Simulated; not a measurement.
Geometry relaxation, with input and output: Ca8SbTi7O23 (part 1 of 3)

- system: Ca8SbTi7O23 (defect cell, 39 atoms in the cell)
- method: DFT, PBEsol, PAW, plane waves

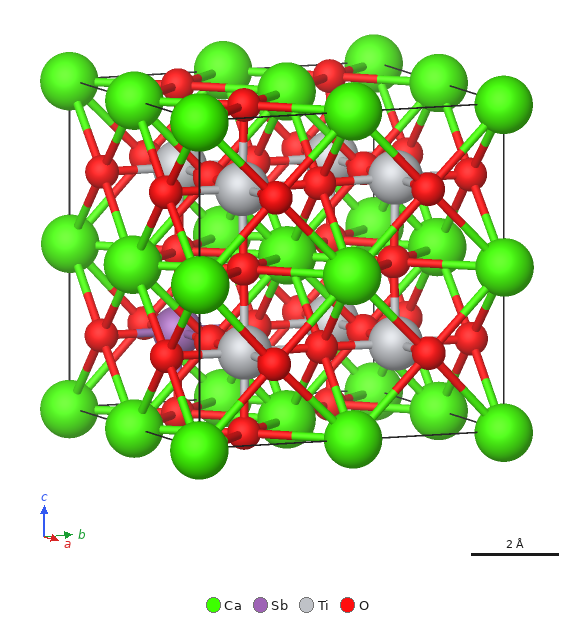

The input geometry (ball-and-stick view of the cell of the calculation, seen slightly off an axis).

**Input**
```yaml
crystal:
  lattice:
    - [7.682614, 0.000000, 0.000000]
    - [0.000000, 7.682614, 0.000000]
    - [0.000000, 0.000000, 7.682614]
  atoms:
    - { symbol: Ca, position: [0.998919, 0.999992, 0.994214] }
    - { symbol: Ca, position: [0.999124, 0.002904, 0.498305] }
    - { symbol: Ca, position: [0.997738, 0.505547, 0.000434] }
    - { symbol: Ca, position: [0.001699, 0.500683, 0.499346] }
    - { symbol: Ca, position: [0.500135, 0.999395, 0.997926] }
    - { symbol: Ca, position: [0.495455, 0.996692, 0.497227] }
    - { symbol: Ca, position: [0.501824, 0.498997, 0.999328] }
    - { symbol: Ca, position: [0.503753, 0.500611, 0.499693] }
    - { symbol: Sb, position: [0.250645, 0.247524, 0.250930], spin: 0.111 }
    - { symbol: Ti, position: [0.248364, 0.256550, 0.750225] }
    - { symbol: Ti, position: [0.251883, 0.753483, 0.253097] }
    - { symbol: Ti, position: [0.251952, 0.752704, 0.752549] }
    - { symbol: Ti, position: [0.752391, 0.254536, 0.248466] }
    - { symbol: Ti, position: [0.745793, 0.248641, 0.746935] }
    - { symbol: Ti, position: [0.751594, 0.750898, 0.249253], spin: 0.111 }
    - { symbol: Ti, position: [0.749384, 0.751186, 0.755031], spin: 0.111 }
    - { symbol: O, position: [0.250065, 0.249094, 0.000424], spin: 0.111 }
    - { symbol: O, position: [0.251432, 0.250950, 0.494973], spin: 0.111 }
    - { symbol: O, position: [0.248046, 0.748822, 0.000828] }
    - { symbol: O, position: [0.248679, 0.750020, 0.502310] }
    - { symbol: O, position: [0.752912, 0.252148, 0.002902] }
    - { symbol: O, position: [0.748566, 0.252389, 0.502527] }
    - { symbol: O, position: [0.745764, 0.746976, 0.498089] }
    - { symbol: O, position: [0.001425, 0.244702, 0.243856], spin: 0.111 }
    - { symbol: O, position: [0.004530, 0.248928, 0.751847] }
    - { symbol: O, position: [0.001551, 0.752725, 0.250639] }
    - { symbol: O, position: [0.001537, 0.750818, 0.750609] }
    - { symbol: O, position: [0.503031, 0.249208, 0.250427], spin: 0.111 }
    - { symbol: O, position: [0.500797, 0.247257, 0.750174] }
    - { symbol: O, position: [0.498351, 0.752465, 0.255370] }
    - { symbol: O, position: [0.500832, 0.752390, 0.751494] }
    - { symbol: O, position: [0.248709, 0.998711, 0.250104], spin: 0.111 }
    - { symbol: O, position: [0.251829, 0.999336, 0.749499] }
    - { symbol: O, position: [0.248948, 0.502464, 0.250580], spin: 0.111 }
    - { symbol: O, position: [0.249416, 0.498651, 0.751044] }
    - { symbol: O, position: [0.750201, 0.999099, 0.249811] }
    - { symbol: O, position: [0.751881, 0.995393, 0.750779] }
    - { symbol: O, position: [0.752255, 0.505735, 0.251187] }
    - { symbol: O, position: [0.752459, 0.499539, 0.750810] }
  symmetry: { detect: false }
kpoints:
  mp_grid: { grid: [1, 1, 1], shift: [0.25, 0.25, 0.25] }
hamiltonian:
  xc: pbesol
magnetization:
  spin_polarized: true
scf:
  occupations: { method: fermi_dirac, width: 0.01 }
relax:
  f_tol: 0.03
  max_steps: 80
  escape_saddle: false
  adjacent_minimum: "off"
output:
  forces: true
  eigenvalues: true
  populations: true
```

Machine: 8 threads of Intel Xeon, 14 GiB of memory available, shared host.

Run as:
```bash
dft run in.yaml --threads 8 --pin off --max-ram 13300MiB --runs-dir r --events-out ev --progress --plain
```

**Log**
```
Pseudopotentials: kind: paw
Functional definition: PBEsol
  exchange = pbesol_x
  correlation = pbesol_c
Crystal: 39 atoms, lattice volume = 453.448 Å³
Basis set: ecut = 420 eV, 8829 PW (Γ), exchange–correlation on 108×108×108 points (8 copies of the dense FFT grid, shifted against one another)
Bands: 198, of which v1, the nominal top of the filled ones, is band 159 counted from 1 (158 counted from 0)
Symmetry: 1 space group operations
k-points: 1
Non-local potential: Ca, projectors of the file, l = 0: 3, l = 1: 2, l = 2: 2
Non-local potential: Sb, projectors of the file, l = 0: 2, l = 1: 2, l = 2: 2, l = 3: 2
Non-local potential: Ti, projectors of the file, l = 0: 3, l = 1: 2, l = 2: 3, l = 3: 1
Non-local potential: O, projectors of the file, l = 0: 2, l = 1: 2, l = 2: 1
PAW form: soft (Blöchl's): semilocal exchange-correlation on the pseudo side does not see the compensation charge
PAW frozen core: Ca, regenerated for the run's functional, and the local potential with it (the file was generated under x = pbe(κ = 0.804, μ = 0.2195149727645171), c = pbe(β = 0.06672455060314922))
PAW frozen core: Sb, regenerated for the run's functional, and the local potential with it (the file was generated under x = pbe(κ = 0.804, μ = 0.2195149727645171), c = pbe(β = 0.06672455060314922))
PAW frozen core: Ti, regenerated for the run's functional, and the local potential with it (the file was generated under x = pbe(κ = 0.804, μ = 0.2195149727645171), c = pbe(β = 0.06672455060314922))
PAW frozen core: O, regenerated for the run's functional, and the local potential with it (the file was generated under x = pbe(κ = 0.804, μ = 0.2195149727645171), c = pbe(β = 0.06672455060314922))
PAW one-centre angular grid: Ca, 110 points (default); XC on 64 Gauss nodes
PAW one-centre angular grid: Sb, 590 points (default); XC on 64 Gauss nodes
PAW one-centre angular grid: Ti, 590 points (default); XC on 64 Gauss nodes
PAW one-centre angular grid: O, 110 points (default); XC on 64 Gauss nodes
Initial density: superposition of atomic densities (chi_scale 0.1, normalization cell, long waves kept (reshape's long-wave potential 0.29 eV rms))
Starting moments: Σ|m| = 0.999 μB on 9 of 39 sites
Initial wavefunctions: pseudopotential atomic-orbital guess
Functional: x = pbesol(κ = 0.804, μ = 0.12345679012345678), c = pbesol(β = 0.046)
SCF iter   1: F=—  HF=-51032.143510 eV  |F-HF|=—  |Δ(HF+E_count)|=         —  Δρ=3.89e-2 (↑3.89e-2 ↓3.56e-2)  dr2=4.64e1  dr2_m=6.80e-2  M=0.775 μB ∫|m|=0.910 μB  β_m=0.30  ethr=3.10e-3  ⟨swp⟩=7.0  Hψ=1806  notcnv=0  defer=33
Mixer restart at iter 1: flushing history
preconditioner: auto → Resta (q_TF=auto, 2.570 Å⁻¹)  ε∞=4.9  [insulator: Δε(μ)=0.037 eV  Ē_g=13.741 eV  σ=0.010 eV  W_gap=0.72  n_scr=122 (ndim 8)  ℏωp=27.1 eV  f_vac=0.000  D(μ)=31.19/eV (n_scr^D=340)  ε∞_Penn≈4.9]
spin=Collinear: Resta preconditioning applied to the charge; magnetization (m = ρ↑ − ρ↓) channel mixes plain (no charge-response kernel on spin).
SCF iter   2: F=—  HF=-51022.737843 eV  |F-HF|=—  |Δ(HF+E_count)|=    9.41e0  Δρ=2.15e-2 (↑2.15e-2 ↓2.09e-2)  dr2=1.58e1  dr2_m=5.10e-2  M=0.898 μB ∫|m|=0.982 μB  β_m=0.46  ethr=3.10e-3  ⟨swp⟩=2.0  Hψ=703  notcnv=0  defer=64
SCF iter   3: F=—  HF=-51027.957932 eV  |F-HF|=—  |Δ(HF+E_count)|=    5.22e0  Δρ=1.03e-2 (↑1.03e-2 ↓9.86e-3)  dr2=1.67e0  dr2_m=2.56e-2  M=0.998 μB ∫|m|=1.069 μB  β_m=0.54  ethr=3.10e-3  ⟨swp⟩=3.0  Hψ=730  notcnv=0  defer=58
SCF iter   4: F=—  HF=-51029.982081 eV  |F-HF|=—  |Δ(HF+E_count)|=    2.02e0  Δρ=6.43e-3 (↑6.43e-3 ↓4.73e-3)  dr2=4.89e-1  dr2_m=2.84e-2  M=1.000 μB ∫|m|=1.112 μB  β_m=0.56  ethr=5.28e-4  ⟨swp⟩=4.0  Hψ=953  notcnv=0  defer=58
SCF iter   5: F=—  HF=-51030.080129 eV  |F-HF|=—  |Δ(HF+E_count)|=   9.80e-2  Δρ=6.77e-3 (↑6.77e-3 ↓2.50e-3)  dr2=5.57e-1  dr2_m=3.38e-2  M=1.000 μB ∫|m|=1.135 μB  β_m=0.50  ethr=1.54e-4  ⟨swp⟩=5.0  Hψ=766  notcnv=0  defer=58
SCF iter   6: F=—  HF=-51030.079837 eV  |F-HF|=—  |Δ(HF+E_count)|=   2.92e-4  Δρ=4.21e-3 (↑4.21e-3 ↓1.83e-3)  dr2=2.19e-1  dr2_m=1.27e-2  M=1.000 μB ∫|m|=1.146 μB  β_m=0.44  ethr=1.54e-4  ⟨swp⟩=4.5  Hψ=548  notcnv=0  defer=58
SCF iter   7: F=—  HF=-51030.078665 eV  |F-HF|=—  |Δ(HF+E_count)|=         —  Δρ=2.52e-3 (↑2.52e-3 ↓1.07e-3)  dr2=5.88e-2  dr2_m=5.97e-3  M=1.000 μB ∫|m|=1.137 μB  β_m=0.44  ethr=6.90e-5  ⟨swp⟩=4.0  Hψ=543  notcnv=0  defer=58
Mixer restart at iter 7: flushing history
SCF iter   8: F=—  HF=-51030.080446 eV  |F-HF|=—  |Δ(HF+E_count)|=   1.78e-3  Δρ=1.96e-3 (↑1.96e-3 ↓8.06e-4)  dr2=5.00e-2  dr2_m=2.68e-3  M=1.000 μB ∫|m|=1.145 μB  β_m=0.36  ethr=1.85e-5  ⟨swp⟩=5.5  Hψ=753  notcnv=0  defer=58
SCF iter   9: F=—  HF=-51030.077916 eV  |F-HF|=—  |Δ(HF+E_count)|=   2.53e-3  Δρ=6.85e-4 (↑6.85e-4 ↓5.12e-4)  dr2=6.09e-3  dr2_m=3.40e-4  M=1.000 μB ∫|m|=1.145 μB  β_m=0.48  ethr=1.58e-5  ⟨swp⟩=4.0  Hψ=453  notcnv=0  defer=58
SCF iter  10: F=—  HF=-51030.081184 eV  |F-HF|=—  |Δ(HF+E_count)|=   3.27e-3  Δρ=9.83e-4 (↑9.83e-4 ↓3.06e-4)  dr2=1.06e-2  dr2_m=8.48e-4  M=1.000 μB ∫|m|=1.149 μB  β_m=0.48  ethr=1.92e-6  ⟨swp⟩=3.5  Hψ=708  notcnv=0  defer=58
SCF iter  11: F=—  HF=-51030.081234 eV  |F-HF|=—  |Δ(HF+E_count)|=   4.95e-5  Δρ=3.57e-4 (↑3.57e-4 ↓2.05e-4)  dr2=1.46e-3  dr2_m=9.20e-5  M=1.000 μB ∫|m|=1.153 μB  β_m=0.44  ethr=1.92e-6  ⟨swp⟩=2.5  Hψ=529  notcnv=0  defer=58
SCF iter  12: F=—  HF=-51030.081237 eV  |F-HF|=—  |Δ(HF+E_count)|=   3.70e-6  Δρ=1.19e-4 (↑1.19e-4 ↓5.95e-5)  dr2=1.70e-4  dr2_m=1.05e-5  M=1.000 μB ∫|m|=1.156 μB  β_m=0.43  ethr=4.60e-7  ⟨swp⟩=2.0  Hψ=615  notcnv=0  defer=58
SCF iter  13: F=—  HF=-51030.081243 eV  |F-HF|=—  |Δ(HF+E_count)|=   6.17e-6  Δρ=4.80e-5 (↑4.80e-5 ↓3.52e-5)  dr2=2.31e-5  dr2_m=2.04e-6  M=1.000 μB ∫|m|=1.157 μB  β_m=0.61  ethr=5.37e-8  ⟨swp⟩=2.0  Hψ=519  notcnv=0  defer=58
SCF iter  14: F=—  HF=-51030.081255 eV  |F-HF|=—  |Δ(HF+E_count)|=   1.19e-5  Δρ=4.12e-5 (↑4.12e-5 ↓1.86e-5)  dr2=1.98e-5  dr2_m=1.19e-6  M=1.000 μB ∫|m|=1.157 μB  β_m=0.53  ethr=7.28e-9  ⟨swp⟩=2.0  Hψ=706  notcnv=0  defer=58
SCF iter  15: F=—  HF=-51030.081254 eV  |F-HF|=—  |Δ(HF+E_count)|=   1.14e-6  Δρ=9.95e-6 (↑9.95e-6 ↓5.82e-6)  dr2=9.09e-7  dr2_m=8.56e-8  M=1.000 μB ∫|m|=1.157 μB  β_m=0.61  ethr=6.25e-9  ⟨swp⟩=2.0  Hψ=516  notcnv=0  defer=58
SCF iter  16: F=-51030.081254 eV  HF=-51030.081255 eV  |F-HF|=1.62e-7  |Δ(HF+E_count)|=   3.46e-7  Δρ=5.64e-6 (↑5.64e-6 ↓2.96e-6)  dr2=2.91e-7  dr2_m=2.62e-8  M=1.000 μB ∫|m|=1.157 μB  ethr=2.87e-10  ⟨swp⟩=14.5  Hψ=2156  notcnv=0
SCF 1 converged in 16 iterations: F = -51030.081254 eV  dr2 = 2.91e-7
  greatest PAW one-centre occupation: 0.999 electrons in one spin orbital (limit 2), on the Ti atom at site 11 (counted from 0), in its partial waves of l = 0
relax step   1: F+E_penalty+E_count = -51030.08125436 eV  Δ(F+E_penalty+E_count) = +0.000e0 eV  max|allowed force component| = 1.331e0 eV/Å  Δτ_max = 0.0000 Å  (16 SCF iters, dr2 threshold 2.25e-5 eV, accepted)
Initial density: handed on by an earlier stage of this run
Starting moments: Σ|m| = 0.999 μB on 9 of 39 sites; this step starts from the density that it was given
Initial wavefunctions: those handed on with the density
iter 1 solved again at ethr=8.41e-4 eV; its pass at ethr=3.10e-3 eV (dr2=2.67e0 eV) is discarded
SCF iter   1: F=—  HF=-51030.981986 eV  |F-HF|=—  |Δ(HF+E_count)|=         —  Δρ=1.11e-2 (↑1.11e-2 ↓6.79e-3)  dr2=2.68e0  dr2_m=7.76e-2  M=1.000 μB ∫|m|=1.178 μB  β_m=0.30  ethr=8.41e-4  ⟨swp⟩=1.0  Hψ=1436  notcnv=0  defer=55
preconditioner: auto → Resta (q_TF=auto, 2.570 Å⁻¹)  ε∞=4.8  [insulator: Δε(μ)=0.023 eV  Ē_g=13.733 eV  σ=0.010 eV  W_gap=0.52  n_scr=122 (ndim 8)  ℏωp=26.7 eV  f_vac=0.001  D(μ)=38.04/eV (n_scr^D=460)  ε∞_Penn≈4.8]
spin=Collinear: Resta preconditioning applied to the charge; magnetization (m = ρ↑ − ρ↓) channel mixes plain (no charge-response kernel on spin).
relax step   2: F+E_penalty+E_count = -51030.48755341 eV  Δ(F+E_penalty+E_count) = -4.063e-1 eV  max|allowed force component| = 9.162e-1 eV/Å  Δτ_max = 0.1950 Å  (13 SCF iters, dr2 threshold 1.00e-4 eV, accepted)
preconditioner: auto → Resta (q_TF=auto, 2.570 Å⁻¹)  ε∞=4.8  [insulator: Δε(μ)=0.059 eV  Ē_g=13.725 eV  σ=0.010 eV  W_gap=0.90  n_scr=122 (ndim 8)  ℏωp=26.7 eV  f_vac=0.000  D(μ)=9.77/eV (n_scr^D=56)  ε∞_Penn≈4.8]
spin=Collinear: Resta preconditioning applied to the charge; magnetization (m = ρ↑ − ρ↓) channel mixes plain (no charge-response kernel on spin).
relax step   3: F+E_penalty+E_count = -51030.72457177 eV  Δ(F+E_penalty+E_count) = -2.370e-1 eV  max|allowed force component| = 1.408e0 eV/Å  Δτ_max = 0.2000 Å  (18 SCF iters, dr2 threshold 5.25e-5 eV, accepted)
preconditioner: auto → Resta (q_TF=auto, 2.570 Å⁻¹)  ε∞=4.8  [insulator: Δε(μ)=0.079 eV  Ē_g=13.706 eV  σ=0.010 eV  W_gap=0.96  n_scr=122 (ndim 8)  ℏωp=26.7 eV  f_vac=0.000  D(μ)=3.77/eV (n_scr^D=18)  ε∞_Penn≈4.8]
spin=Collinear: Resta preconditioning applied to the charge; magnetization (m = ρ↑ − ρ↓) channel mixes plain (no charge-response kernel on spin).
relax step   4: F+E_penalty+E_count = -51031.32487239 eV  Δ(F+E_penalty+E_count) = -6.003e-1 eV  max|allowed force component| = 1.452e0 eV/Å  Δτ_max = 0.2000 Å  (15 SCF iters, dr2 threshold 1.00e-4 eV, accepted)
preconditioner: auto → Resta (q_TF=auto, 2.570 Å⁻¹)  ε∞=4.8  [insulator: Δε(μ)=0.048 eV  Ē_g=13.684 eV  σ=0.010 eV  W_gap=0.83  n_scr=122 (ndim 8)  ℏωp=26.7 eV  f_vac=0.000  D(μ)=15.57/eV (n_scr^D=122)  ε∞_Penn≈4.8]
spin=Collinear: Resta preconditioning applied to the charge; magnetization (m = ρ↑ − ρ↓) channel mixes plain (no charge-response kernel on spin).
relax step   5: F+E_penalty+E_count = -51031.70207624 eV  Δ(F+E_penalty+E_count) = -3.772e-1 eV  max|allowed force component| = 1.039e0 eV/Å  Δτ_max = 0.0994 Å  (13 SCF iters, dr2 threshold 1.00e-4 eV, accepted)
preconditioner: auto → Resta (q_TF=auto, 2.570 Å⁻¹)  ε∞=4.9  [insulator: Δε(μ)=0.068 eV  Ē_g=13.615 eV  σ=0.010 eV  W_gap=0.93  n_scr=122 (ndim 8)  ℏωp=26.7 eV  f_vac=0.000  D(μ)=6.39/eV (n_scr^D=26)  ε∞_Penn≈4.9]
spin=Collinear: Resta preconditioning applied to the charge; magnetization (m = ρ↑ − ρ↓) channel mixes plain (no charge-response kernel on spin).
```

Run time: the PBEsol relaxation behind this (39 atoms in its input) took 94 s of wall time on 8 threads of Intel Xeon 6975P-C. The machine was shared with other jobs. The program was a development build.
